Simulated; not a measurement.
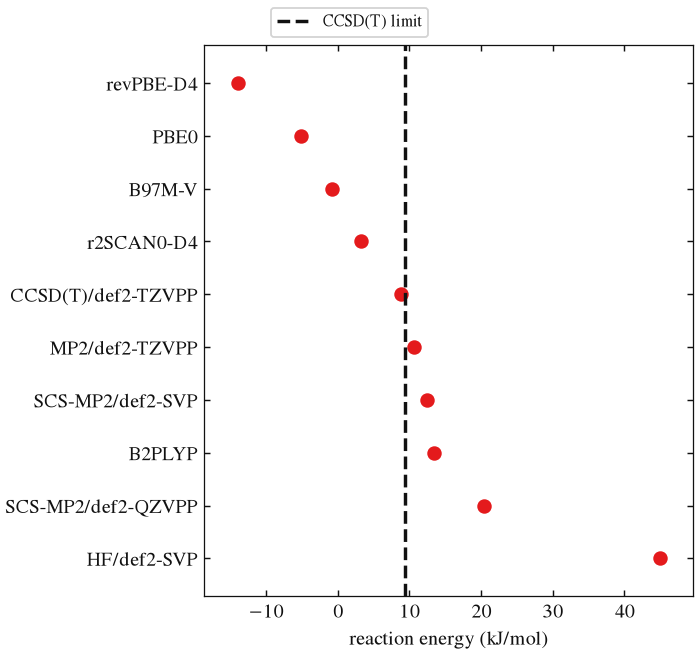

Electronic reaction energy of CH₇ClSi₂ (C[SiH2][SiH2]Cl) + BH₃ (B) → BSi₂H₆Cl (B[SiH2][SiH2]Cl) + CH₄ (C) (SMILES in brackets) at several levels (functionals in def2-TZVPP unless a basis is named), isolated molecules at PBE0-D4 triple-zeta geometries, minima by their frequencies, no zero-point or thermal terms. The line is frozen-core CCSD(T) at the basis limit (MP2 extrapolated from triple and quadruple zeta, plus CCSD(T) less MP2 in a smaller set). B2PLYP holds a correlation term that converges slowly with the basis, so part of the distance to the limit is basis error. No dispersion term is added to PBE0 and B2PLYP. The distance of CCSD(T)/def2-TZVPP, MP2/def2-TZVPP, SCS-MP2/def2-SVP, SCS-MP2/def2-QZVPP and HF/def2-SVP to the limit includes basis error.

What range do the values span, the line included?

From −14.0 kJ/mol (revPBE-D4) to 44.9 kJ/mol (HF/def2-SVP).

Which level comes closest to the line (CCSD(T) limit), and which misses most?

Closest CCSD(T)/def2-TZVPP (8.9 kJ/mol), against 9.4 kJ/mol; farthest HF/def2-SVP (44.9 kJ/mol).

Note: one conformer of each flexible molecule.
